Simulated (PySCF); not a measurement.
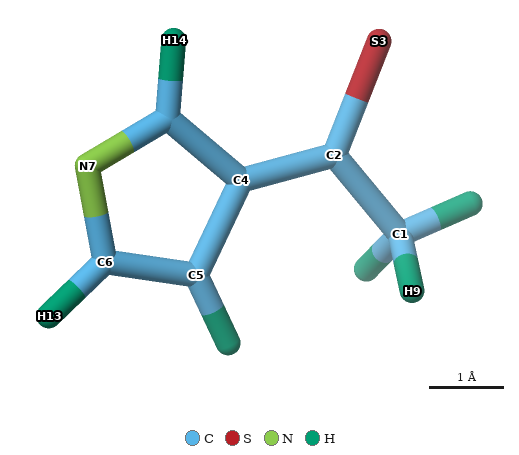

**Figure 1.** The input geometry (stick view, seen at a tilt; atoms are numbered from 1 in the order of the input). Bond lengths as drawn: C–C 1.36 to 1.51 Å, C–H 1.08 to 1.09 Å, C–N 1.31 to 1.37 Å and C–S 1.67 Å.

C₆H₆NS (charge −1): spin–spin coupling calculation

- system: C₆H₆NS, charge −1
- method: CAM-B3LYP/def2-SVP indirect spin-spin coupling, non-relativistic, gas phase (PySCF 2.14.0)

The geometry comes from this level: GFN2-xTB. Figures and captions count atoms from 1; the log counts them from 0 in places.

**Input**
```
{"job": {"kind": "j", "xc": "CAM-B3LYP", "basis": "def2-SVP"}, "charge": -1, "multiplicity": 1}
C     -2.099315    -0.171304    -0.402487
C     -1.068433    -0.208096     0.696359
S     -1.617695    -0.479493     2.252762
C      0.268361    -0.018525     0.364482
C      0.836114     0.214178    -0.932147
C      2.178926     0.331035    -0.735048
N      2.527109     0.192332     0.587185
C      1.399613    -0.013442     1.231025
H     -2.073911     0.792532    -0.913814
H     -1.895024    -0.949722    -1.139717
H     -3.094562    -0.328050     0.010408
H      0.307797     0.281473    -1.868797
H      2.949459     0.512985    -1.470694
H      1.380883    -0.156375     2.298317
```

The first line tells a small driver script what to run in PySCF; the rest is the geometry in Å.

Run on 1 CPU thread, shared host.

Command:
```bash
OMP_NUM_THREADS=1 python <driver script> task.json out
```

**Log**
```
coarse grid: 12928 points
cycle   1  E = -684.5509624259  dE =  1.490e+00  |g| = 5.126e-01  |ddm| = 4.465e+00
cycle   2  E = -684.5595627224  dE = -8.600e-03  |g| = 5.593e-01  |ddm| = 1.519e+00
cycle   3  E = -684.6307097079  dE = -7.115e-02  |g| = 1.164e-01  |ddm| = 8.143e-01
cycle   4  E = -684.6339808898  dE = -3.271e-03  |g| = 4.073e-02  |ddm| = 1.949e-01
cycle   5  E = -684.6344036551  dE = -4.228e-04  |g| = 1.347e-02  |ddm| = 7.600e-02
cycle   6  E = -684.6344497700  dE = -4.611e-05  |g| = 2.545e-03  |ddm| = 1.865e-02
cycle   7  E = -684.6344524389  dE = -2.669e-06  |g| = 1.008e-03  |ddm| = 6.761e-03
final grid: 122224 points
cycle   8  E = -684.7267111693  dE = -2.935e-05  |g| = 3.574e-03  |ddm| = 2.660e-02
cycle   9  E = -684.7267107375  dE =  4.318e-07  |g| = 3.985e-03  |ddm| = 9.154e-03
cycle  10  E = -684.7267147007  dE = -3.963e-06  |g| = 4.381e-04  |ddm| = 5.176e-03
cycle  11  E = -684.7267147520  dE = -5.122e-08  |g| = 1.674e-04  |ddm| = 6.906e-04
cycle  12  E = -684.7267147603  dE = -8.343e-09  |g| = 5.438e-05  |ddm| = 3.480e-04
cycle  13  E = -684.7267147613  dE = -9.579e-10  |g| = 1.384e-05  |ddm| = 1.275e-04
```

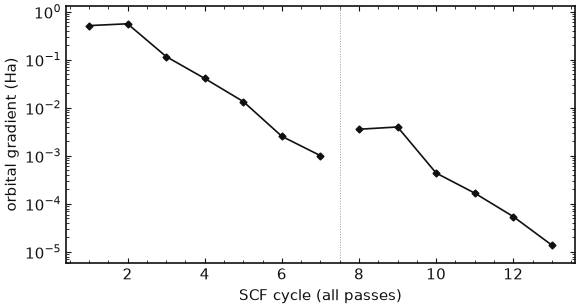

**Figure 2.** Convergence of the self-consistent field: orbital gradient against the SCF cycle. The dotted line marks the change from a coarse to the final integration grid. The first 7 cycles use a coarse grid, the final grid takes over at cycle 8, and the field converges after 13 cycles in all.

```
converged SCF energy = -684.7267147613

Indirect spin-spin couplings (Hz)
  i      j    bonds     total        FC       PSO       DSO        SD
  0 C    1 C    1     96.858    97.768    -1.170     0.259         -
  0 C    2 S    2      2.711     3.474    -0.757    -0.006         -
  0 C    3 C    2      8.582     8.752    -0.204     0.034         -
  0 C    4 C    3      3.444     3.468    -0.070     0.045         -
  0 C    5 C    4     -0.646    -0.648     0.047    -0.046         -
  0 C    7 C    3      3.298     3.195     0.159    -0.055         -
  0 C    8 H    1    158.013   156.274     0.967     0.772         -
  0 C    9 H    1    157.981   156.239     0.970     0.772         -
  0 C   10 H    1    175.563   174.063     0.735     0.765         -
  0 C   11 H    4      0.352     0.194    -0.101     0.259         -
  0 C   13 H    4     -0.207    -0.130     0.199    -0.276         -
  1 C    2 S    1    -22.635   -11.197   -11.484     0.046         -
  1 C    3 C    1    166.647   172.108    -5.803     0.341         -
  1 C    4 C    2      4.604     4.147     0.434     0.022         -
  1 C    5 C    3      8.591     8.269     0.383    -0.062         -
  1 C    6 N    3     -1.724    -0.938    -0.508     0.029    -0.306
  1 C    7 C    2      5.666     5.054     0.581     0.032         -
  1 C    8 H    2     -8.624    -8.666    -0.016     0.057         -
  1 C    9 H    2     -8.690    -8.738    -0.010     0.057         -
  1 C   10 H    2     -7.153    -6.857    -0.338     0.042         -
  1 C   11 H    3      1.024     1.046    -0.054     0.032         -
  1 C   12 H    4      0.465     0.457     0.330    -0.322         -
  1 C   13 H    3     -0.019     0.052    -0.114     0.043         -
  2 S    3 C    2     -0.238     1.412    -1.651     0.001         -
  2 S    4 C    3      1.262     0.337     0.943    -0.018         -
  2 S    5 C    4      0.793     0.747     0.065    -0.018         -
  2 S    6 N    4     -0.299    -0.059     0.025     0.007    -0.271
  2 S    7 C    3      2.358     2.317     0.032     0.009         -
  2 S    8 H    3      0.922     1.195    -0.181    -0.092         -
  2 S    9 H    3      0.906     1.175    -0.178    -0.091         -
  2 S   10 H    3      0.761     1.110    -0.378     0.029         -
  2 S   13 H    4     -0.168    -0.221    -0.006     0.059         -
  3 C    4 C    1    136.137   139.627    -3.803     0.313         -
  3 C    5 C    2     11.570    11.434     0.093     0.043         -
  3 C    6 N    2      1.095     0.472     0.551     0.001     0.070
  3 C    7 C    1    143.681   147.873    -4.522     0.329         -
  3 C    8 H    3      2.161     2.236    -0.200     0.125         -
  3 C    9 H    3      2.145     2.219    -0.196     0.121         -
  3 C   10 H    3      5.505     5.693     0.158    -0.346         -
  3 C   11 H    2      5.008     5.768    -0.553    -0.206         -
  3 C   12 H    3      5.420     5.684     0.231    -0.494         -
  3 C   13 H    2     11.832    12.615    -0.601    -0.182         -
  4 C    5 C    1    169.524   176.295    -7.026     0.255         -
  4 C    6 N    2      2.467     1.852     0.273     0.013     0.329
  4 C    7 C    2     21.529    21.278     0.222     0.029         -
  4 C    8 H    4      0.296     0.232    -0.196     0.260         -
  4 C    9 H    4      0.285     0.222    -0.193     0.256         -
  4 C   10 H    4      1.183     1.235     0.200    -0.251         -
  4 C   11 H    1    213.547   212.094     0.384     1.069         -
  4 C   12 H    2      9.803    11.075    -0.832    -0.440         -
  4 C   13 H    3      1.735     1.979     0.295    -0.540         -
  5 C    6 N    1    -15.334   -18.165     3.350    -0.097    -0.422
  5 C    7 C    2     -4.345    -4.422     0.080    -0.003         -
  5 C   11 H    2      2.176     3.571    -1.007    -0.388         -
  5 C   12 H    1    225.352   224.106     0.201     1.046         -
  5 C   13 H    3     17.267    17.596     0.301    -0.630         -
  6 N    7 C    1    -26.306   -31.325     6.054    -0.093    -0.942
  6 N    8 H    5     -0.203    -0.258    -0.050     0.088     0.016
  6 N    9 H    5     -0.210    -0.265    -0.049     0.088     0.016
  6 N   11 H    3     -2.092    -2.376     0.036     0.240     0.009
  6 N   12 H    2    -10.970   -11.709     0.627     0.128    -0.016
  6 N   13 H    2    -11.739   -12.821     0.969     0.155    -0.043
  7 C    8 H    4     -0.840    -0.791     0.144    -0.193         -
  7 C    9 H    4     -0.862    -0.813     0.143    -0.193         -
  7 C   10 H    4      0.777     0.882     0.177    -0.282         -
  7 C   11 H    3      5.392     5.610     0.306    -0.524         -
  7 C   12 H    3     10.874    11.270     0.247    -0.643         -
  7 C   13 H    1    236.666   235.848    -0.339     1.156         -
  8 H    9 H    2    -14.069   -13.821     1.981    -2.228         -
  8 H   10 H    2    -10.522   -10.211     2.034    -2.345         -
  8 H   11 H    5      0.630     0.017    -1.084     1.698         -
  8 H   12 H    6     -0.194    -0.020     0.429    -0.602         -
  8 H   13 H    5     -0.256     0.092     0.706    -1.054         -
  9 H   10 H    2    -10.641   -10.335     2.032    -2.338         -
  9 H   11 H    5      0.629     0.024    -1.067     1.672         -
  9 H   12 H    6     -0.195    -0.020     0.431    -0.605         -
  9 H   13 H    5     -0.255     0.093     0.705    -1.054         -
 10 H   12 H    6     -0.332    -0.009     0.724    -1.047         -
 10 H   13 H    5     -0.457    -0.017     0.644    -1.084         -
 11 H   12 H    3      1.573     2.054     0.469    -0.949         -
 11 H   13 H    4      0.311     1.050     1.407    -2.145         -
 12 H   13 H    4     -1.011    -0.223     1.466    -2.254         -
```

**Summary**

```tsv
quantity	value
outcome	converged
total energy	−684.726715 hartree
HOMO	−2.11 eV
LUMO	4.13 eV
wall time	36 s
peak memory	0.88 GiB
```

Settings chosen away from the usual ones: CAM-B3LYP/def2-SVP.

Hardware used: one thread of Arm Neoverse V1. The machine was shared with other jobs.
